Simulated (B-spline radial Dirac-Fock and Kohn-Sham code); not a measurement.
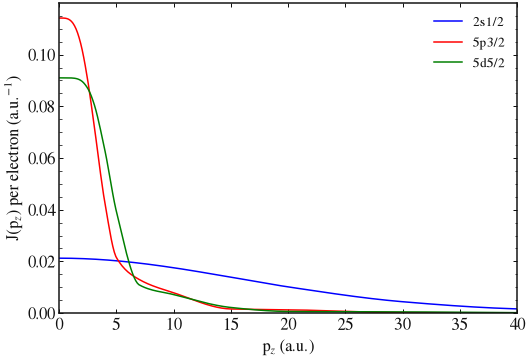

Compton profiles of the subshells 2s1/2, 5p3/2 and 5d5/2, per electron. It refers to Sg³⁴⁺ in the configuration [Xe] 4f14 5d4. Computed with a B-spline radial code: the impulse approximation on Dirac–Fock orbitals (average of configuration). Open shells are averaged over j.

### Which of the subshells shown has the highest J(0), and what does that say?

5p3/2, J(0) = 0.114 a.u.⁻¹. J(0) is half the mean of 1/p, so of those shown it has the most weight at low momentum.
